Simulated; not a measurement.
```yaml
atoms:
  - { symbol: Ag, position_ang: [-1.5919, -1.2349, -0.2938] }
  - { symbol: Ag, position_ang: [0.5760, 0.3830, 0.1328] }
  - { symbol: H, position_ang: [2.0635, 0.5090, 0.8327] }
  - { symbol: H, position_ang: [-1.0476, 0.3429, -0.6717] }
```

Geometry: PBE0-D4/def2-TZVP; core potentials replace the inner electrons of Ag.

These are results of an electronic-structure code, RKS PBE0-D4/def2-TZVP, not measurements.

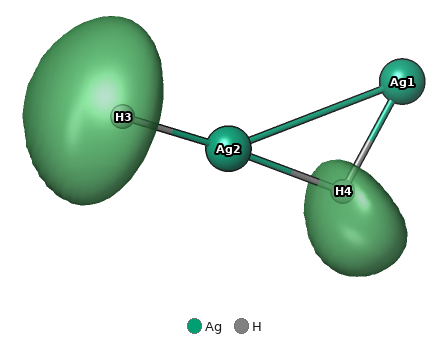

Ag2H2. Isosurface of the ELF at 0.9 (green), seen at a tilt. Only the valence region is drawn (cores and ρ < 0.01 e/Å³ removed).

**Describe the localisation domains.**

The surface consists of two regions around hydrogen nuclei.

Values along some short contacts:
Ag–Ag (2.74 Å): the ELF is about 0.15 at the midpoint. Ag–H (1.65 Å): the ELF climbs to about 1 towards the hydrogen.

Cost: the PBE0-D4/def2-TZVP single point behind this (4 atoms in its input) took 0.9 s of wall time on 4 threads of Arm Neoverse V2. The host was shared, so the time is rough. The program was a development build.
